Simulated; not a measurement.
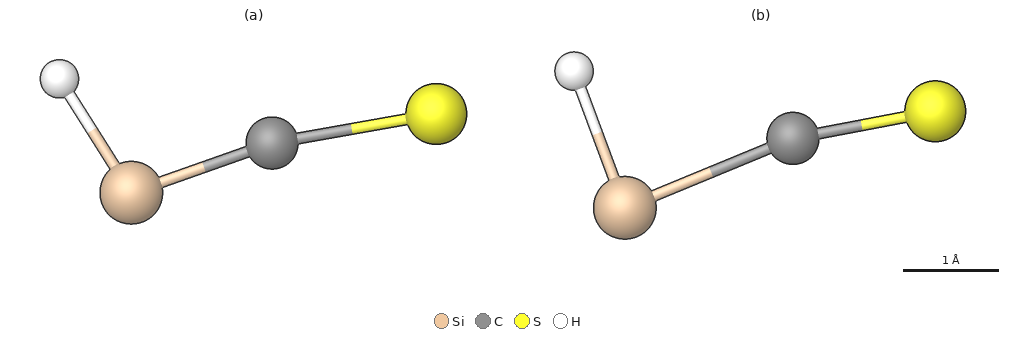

The structure of CHSSi (charge +1) before (left) and after (right) a relaxation, at one scale.

The picture is a ball-and-stick view, seen face on.

These are results of RKS PBE-D4/def2-SVP, not measurements.

Input
```yaml
crystal:
  periodic: [false, false, false]
  atoms:
    - {symbol: Si, position_ang: [0.695961, 0.231190, -0.915364]}
    - {symbol: C, position_ang: [-0.454999, 0.152360, 0.153866]}
    - {symbol: S, position_ang: [-1.876929, 0.255557, 1.182139]}
    - {symbol: H, position_ang: [1.667977, -0.668744, -0.403794]}
basis:
  gaussian: {orbitals: def2-SVP}
total_charge: 1
hamiltonian: {xc: pbe, dispersion: d4}
relax: {f_tol: 0.03, max_steps: 250}
```

Run as
```bash
dft run in.yaml --threads 2 --pin off --events-out ev --progress --plain --max-ram 4352MiB
```

Describe what moved and what it gained.

After 7 geometry steps the energy has fallen by 50.4 kcal/mol. The largest force component goes from 12 to 0.0056 eV/Å. The largest move after the best rigid fit is that of Si1, 0.21 Å. Largest moves by element: Si 0.21 Å, C 0.15 Å, H 0.11 Å, S 0.09 Å. Near-neighbour distances that change, for instance: Si1–C2 1.573 → 1.916 Å, C2–S3 1.758 → 1.527 Å, Si1–H4 1.420 → 1.537 Å. Bond angles that change, for instance: C2–Si1–H4 103.0° → 88.1°, Si1–C2–S3 170.6° → 168.3°. Cost: 7 s on 2 threads of Arm Neoverse V1, on a shared host.
